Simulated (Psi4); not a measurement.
## Single-point calculation of TiF₄ (part 1 of 2)

TiF₄, computed with HF/def2-SVP, UHF (Psi4 1.11).

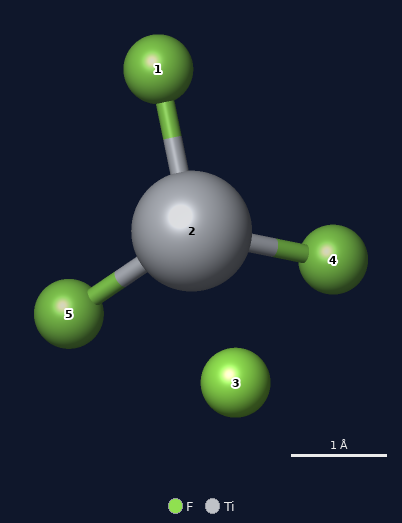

The structure as given in the input (ball-and-stick view, seen at an oblique angle; atoms are numbered from 1 in the order of the input). Sticks mark near contacts.

Input file (job.py)
```python
import psi4

psi4.set_memory(1600000000)
psi4.set_num_threads(1)
psi4.set_output_file('f4ti.out', False)

molecule = psi4.geometry("""
0 1
F      2.675294    -3.170694     1.397510
Ti     2.500234    -2.413964    -0.158980
F     -1.250130     1.207040     0.079520
F      2.072584    -3.614754    -1.342680
F      4.002984    -1.663624    -0.611370
units angstrom
symmetry c1
""")

options = {'basis': 'def2-SVP', 'reference': 'uhf', 'guess_mix': True}
psi4.set_options(options)

psi4.set_options({'reference': 'uhf', 'stability_analysis': 'follow', 'max_attempts': 5})
psi4.energy('scf')
psi4.set_options({'stability_analysis': 'none', 'guess': 'read', 'guess_mix': False})

energy_value = psi4.energy('hf', molecule=molecule)
print(f'hf energy: {energy_value:.10f} Eh')
```

Hardware: 1 thread of Intel Xeon @ 2.50GHz (Skylake/Cascade Lake), 96 GiB of memory available, shared host.

Command:
```bash
python job.py
```

Output
```
Psi4 1.11 release

   => Loading Basis Set <=

    Name: DEF2-SVP
    Role: ORBITAL
    Keyword: BASIS

         ---------------------------------------------------------
                                   SCF
                              UHF Reference
                        1 Threads,   1525 MiB Core
         ---------------------------------------------------------

  ==> Geometry <==

    Molecular point group: c1
    Full point group: C1

    Geometry (in Angstrom), charge = 0, multiplicity = 1:

       Center              X                  Y                   Z               Mass
    ------------   -----------------  -----------------  -----------------  -----------------
         F            0.558304213150    -1.126733439544     1.532132985345    18.998403162730
         TI           0.383244213150    -0.370003439544    -0.024357014655    47.947941980000
         F           -3.367119786850     3.251000560456     0.214142985345    18.998403162730
         F           -0.044405786850    -1.570793439544    -1.208057014655    18.998403162730
         F            1.885994213150     0.380336560456    -0.476747014655    18.998403162730

  Running in c1 symmetry.

  Rotational constants: A =      0.10997  B =      0.02917  C =      0.02917 [cm^-1]
  Rotational constants: A =   3296.72414  B =    874.41892  C =    874.39452 [MHz]
  Nuclear repulsion =  267.385643850204303

  Charge       = 0
  Multiplicity = 1
  Electrons    = 58
  Nalpha       = 29
  Nbeta        = 29

  ==> Algorithm <==

  SCF Algorithm Type is DF.
  DIIS enabled.
  MOM disabled.
  Fractional occupation disabled.
  Guess Type is SAD.
  Energy threshold   = 1.00e-06
  Density threshold  = 1.00e-06
  Integral threshold = 1.00e-12

  ==> Primary Basis <==

  Basis Set: DEF2-SVP
    Blend: DEF2-SVP
    Number of shells: 35
    Number of basis functions: 87
    Number of Cartesian functions: 96
    Spherical Harmonics?: true
    Max angular momentum: 3

   => Loading Basis Set <=

    Name: (DEF2-SVP AUX)
    Role: JKFIT
    Keyword: DF_BASIS_SCF

  ==> Integral Setup <==

  DFHelper Memory: AOs need 0.030 GiB; user supplied 1.118 GiB.
  SCF_SUBTYPE=INCORE selected. In-core MEM_DF algorithm will be used.
  Using in-core AOs.

  ==> MemDFJK: Density-Fitted J/K Matrices <==

    J tasked:                   Yes
    K tasked:                   Yes
    wK tasked:                   No
    Memory [MiB]:              1144
    Algorithm:                 Core
    Schwarz Cutoff:           1E-12
    Mask sparsity (%):      21.4295
    Fitting Condition:        1E-10

   => Auxiliary Basis Set <=

  Basis Set: (DEF2-SVP AUX)
    Blend: DEF2-UNIVERSAL-JKFIT
    Number of shells: 158
    Number of basis functions: 572
    Number of Cartesian functions: 749
    Spherical Harmonics?: true
    Max angular momentum: 6

  Minimum eigenvalue in the overlap matrix is 3.5386657794E-02.
  Reciprocal condition number of the overlap matrix is 1.1774565980E-02.
    Using symmetric orthogonalization.

  ==> Pre-Iterations <==

  SCF Guess: Superposition of Atomic Densities via on-the-fly atomic UHF (no occupation information).

   -------------------------
    Irrep   Nso     Nmo
   -------------------------
     A         87      87
   -------------------------
    Total      87      87
   -------------------------

  ==> Iterations <==

                           Total Energy        Delta E     RMS |[F,P]|

   @DF-UHF iter SAD: -1243.37028685119844   -1.24337e+03   0.00000e+00
  Mixing beta HOMO/LUMO orbitals (29,30)
   @DF-UHF iter   1: -1245.12385374396013   -1.75357e+00   1.15756e-02 ADIIS/DIIS
   @DF-UHF iter   2: -1226.30495349939565    1.88189e+01   4.55226e-02 ADIIS/DIIS
   @DF-UHF iter   3: -1018.37881951896611    2.07926e+02   6.42622e-02 ADIIS/DIIS
   @DF-UHF iter   4: -1243.56914564926956   -2.25190e+02   2.68795e-02 ADIIS/DIIS
   @DF-UHF iter   5: -1229.13264331257574    1.44365e+01   3.39207e-02 ADIIS/DIIS
   @DF-UHF iter   6: -1245.44472916732911   -1.63121e+01   7.60855e-03 ADIIS/DIIS
   @DF-UHF iter   7: -1245.46280038033888   -1.80712e-02   6.38482e-03 ADIIS/DIIS
   @DF-UHF iter   8: -1245.57336619928492   -1.10566e-01   2.02862e-03 ADIIS/DIIS
   @DF-UHF iter   9: -1245.58827977574856   -1.49136e-02   9.25915e-04 ADIIS/DIIS
   @DF-UHF iter  10: -1245.56687375891602    2.14060e-02   3.84139e-03 ADIIS/DIIS
   @DF-UHF iter  11: -1245.59396330554046   -2.70895e-02   2.43897e-03 ADIIS/DIIS
   @DF-UHF iter  12: -1245.60104816743979   -7.08486e-03   1.87741e-03 ADIIS/DIIS
   @DF-UHF iter  13: -1245.61194190996775   -1.08937e-02   1.24236e-03 ADIIS/DIIS
   @DF-UHF iter  14: -1245.61036009138297    1.58182e-03   4.98747e-04 ADIIS/DIIS
   @DF-UHF iter  15: -1245.61123030757653   -8.70216e-04   1.92499e-04 ADIIS/DIIS
   @DF-UHF iter  16: -1245.61135158019488   -1.21273e-04   4.39862e-05 DIIS
   @DF-UHF iter  17: -1245.61135131306310    2.67132e-07   4.35553e-05 DIIS
   @DF-UHF iter  18: -1245.61135633322283   -5.02016e-06   5.49929e-06 DIIS
   @DF-UHF iter  19: -1245.61135640595603   -7.27332e-08   3.52280e-06 DIIS
   @DF-UHF iter  20: -1245.61135643946659   -3.35106e-08   1.27212e-06 DIIS
   @DF-UHF iter  21: -1245.61135645629383   -1.68272e-08   4.66802e-07 DIIS
  Energy and wave function converged.

    Negative totally symmetric eigenvalue detected: -0.366616
    Wavefunction unstable!
    Lowest UHF->UHF stability eigenvalues:
       A -0.366616

    Rotating orbitals by 0.5 * pi / 2 radians along unstable eigenvector.
    Running SCF again with the rotated orbitals.
   @DF-UHF iter  22: -1245.42746390924799   -1.24543e+03   8.33688e-03 ADIIS/DIIS
   @DF-UHF iter  23: -1245.24730280424342    1.80161e-01   1.07371e-02 ADIIS/DIIS
   @DF-UHF iter  24: -1245.83760288284361   -5.90300e-01   2.34329e-03 ADIIS/DIIS
   @DF-UHF iter  25: -1245.85654083893473   -1.89380e-02   1.26510e-03 ADIIS/DIIS
   @DF-UHF iter  26: -1245.86190709529228   -5.36626e-03   7.09981e-04 ADIIS/DIIS
   @DF-UHF iter  27: -1245.86454655865236   -2.63946e-03   1.65076e-04 ADIIS/DIIS
   @DF-UHF iter  28: -1245.86481508586144   -2.68527e-04   4.83647e-05 DIIS
   @DF-UHF iter  29: -1245.86482881169036   -1.37258e-05   1.38420e-05 DIIS
   @DF-UHF iter  30: -1245.86483076159197   -1.94990e-06   5.97145e-06 DIIS
   @DF-UHF iter  31: -1245.86483115536862   -3.93777e-07   1.41501e-06 DIIS
   @DF-UHF iter  32: -1245.86483118281126   -2.74426e-08   6.54197e-07 DIIS
    Negative totally symmetric eigenvalue detected: -0.000721
    Wavefunction unstable!
    Lowest UHF->UHF stability eigenvalues:
       A -0.000721

    Rotating orbitals by 0.5 * pi / 2 radians along unstable eigenvector.
    Running SCF again with the rotated orbitals.
   @DF-UHF iter  33: -1245.83179816696156   -1.24583e+03   4.11953e-03 ADIIS/DIIS
   @DF-UHF iter  34: -1245.86385358932307   -3.20554e-02   8.07255e-04 ADIIS/DIIS
   @DF-UHF iter  35: -1245.86551347542832   -1.65989e-03   8.85021e-05 DIIS
   @DF-UHF iter  36: -1245.86555609894344   -4.26235e-05   1.77686e-05 DIIS
   @DF-UHF iter  37: -1245.86555779226887   -1.69333e-06   4.80971e-06 DIIS
   @DF-UHF iter  38: -1245.86555786220629   -6.99374e-08   1.41711e-06 DIIS
   @DF-UHF iter  39: -1245.86555788434248   -2.21362e-08   8.86067e-07 DIIS
    Negative totally symmetric eigenvalue detected: -0.000003
    Wavefunction unstable!
    Lowest UHF->UHF stability eigenvalues:
       A -0.000003

    Rotating orbitals by 0.5 * pi / 2 radians along unstable eigenvector.
    Running SCF again with the rotated orbitals.
   @DF-UHF iter  40: -1245.83179866645492   -1.24583e+03   4.12079e-03 ADIIS/DIIS
   @DF-UHF iter  41: -1245.86385738179570   -3.20587e-02   8.07121e-04 ADIIS/DIIS
   @DF-UHF iter  42: -1245.86551452285380   -1.65714e-03   8.82383e-05 DIIS
   @DF-UHF iter  43: -1245.86555683121492   -4.23084e-05   1.73439e-05 DIIS
   @DF-UHF iter  44: -1245.86555849419437   -1.66298e-06   2.55319e-06 DIIS
   @DF-UHF iter  45: -1245.86555851904609   -2.48517e-08   9.86638e-07 DIIS
    Negative totally symmetric eigenvalue detected: -0.000003
    Wavefunction unstable!
    Lowest UHF->UHF stability eigenvalues:
       A -0.000003

    Negative eigenvalue similar to previous one, wavefunction
    likely to be in the same minimum.
    Modifying FOLLOW_STEP_SCALE to 0.7.
    Rotating orbitals by 0.7 * pi / 2 radians along unstable eigenvector.
    Running SCF again with the rotated orbitals.
   @DF-UHF iter  46: -1245.79167399425751   -1.24579e+03   6.07880e-03 ADIIS/DIIS
   @DF-UHF iter  47: -1245.86154683921177   -6.98728e-02   1.24311e-03 ADIIS/DIIS
   @DF-UHF iter  48: -1245.86545208664666   -3.90525e-03   1.36803e-04 ADIIS/DIIS
   @DF-UHF iter  49: -1245.86555324946266   -1.01163e-04   3.11272e-05 DIIS
   @DF-UHF iter  50: -1245.86555832949148   -5.08003e-06   7.54738e-06 DIIS
   @DF-UHF iter  51: -1245.86555853677646   -2.07285e-07   2.31735e-06 DIIS
   @DF-UHF iter  52: -1245.86555857648477   -3.97083e-08   5.60950e-07 DIIS
    Wavefunction stable under totally symmetric rotations.
    Lowest totally symmetric eigenvalue: 0.000001
    Lowest UHF->UHF stability eigenvalues:
       A 0.000001

    Stability analysis over.

  ==> Post-Iterations <==

   @Spin Contamination Metric:   1.005475665E+00
   @S^2 Expected:                0.000000000E+00
   @S^2 Observed:                1.005475665E+00
   @S   Expected:                0.000000000E+00
   @S   Observed:                0.000000000E+00

    Orbital Energies [Eh]
    ---------------------

    Alpha Occupied:

       1A   -183.427770     2A    -26.414703     3A    -26.253777
       4A    -26.253754     5A    -26.253724     6A    -21.588222
       7A    -17.968504     8A    -17.968470     9A    -17.949850
      10A     -2.972955    11A     -1.926426    12A     -1.926343
      13A     -1.856874    14A     -1.654142    15A     -1.502960
      16A     -1.485934    17A     -1.485907    18A     -0.855458
      19A     -0.746037    20A     -0.745635    21A     -0.662404
      22A     -0.662396    23A     -0.653983    24A     -0.641584
      25A     -0.641568    26A     -0.628694    27A     -0.617864
      28A     -0.617846    29A     -0.608259

    Alpha Virtual:

      30A      0.016266    31A      0.117112    32A      0.127160
      33A      0.127182    34A      0.170887    35A      0.170897
      36A      0.216063    37A      0.312480    38A      0.331864
      39A      0.331900    40A      0.810074    41A      0.810088
      42A      0.817529    43A      0.850359    44A      0.850401
      45A      1.254327    46A      1.296017    47A      1.360654
      48A      1.363901    49A      1.398921    50A      1.452349
      51A      1.452362    52A      1.482225    53A      1.519050
      54A      1.519096    55A      1.594213    56A      1.642532
      57A      1.642540    58A      1.760538    59A      1.775050
      60A      1.782598    61A      1.782633    62A      1.880122
      63A      1.880173    64A      1.929141    65A      1.972945
      66A      1.972994    67A      2.104274    68A      3.290609
      69A      3.313269    70A      3.313643    71A      3.386178
      72A      3.386181    73A      3.467838    74A      3.468007
      75A      3.468026    76A      3.492073    77A      3.492083
      78A      3.506690    79A      3.512367    80A      3.512382
      81A      3.553435    82A      3.694939    83A      3.694986
      84A      3.700218    85A      3.731158    86A      3.731171
      87A      3.738753

    Beta Occupied:

       1A   -183.428283     2A    -26.365142     3A    -26.253022
       4A    -26.253004     5A    -26.252973     6A    -21.605658
       7A    -17.981193     8A    -17.978723     9A    -17.978717
      10A     -3.035906    11A     -1.987914    12A     -1.971523
      13A     -1.971466    14A     -1.504619    15A     -1.487171
      16A     -1.487154    17A     -1.462673    18A     -0.695110
      19A     -0.694745    20A     -0.678348    21A     -0.662707
      22A     -0.662699    23A     -0.640115    24A     -0.640101
      25A     -0.629400    26A     -0.618387    27A     -0.618362
      28A     -0.605249    29A     -0.466898

    Beta Virtual:
```

Cost: the Psi4 run behind this (5 atoms in its input, one SCF iteration) took 14 s of wall time on one thread of Intel Xeon Platinum 8259CL (Skylake/Cascade Lake). The machine was shared, so the time is rough.
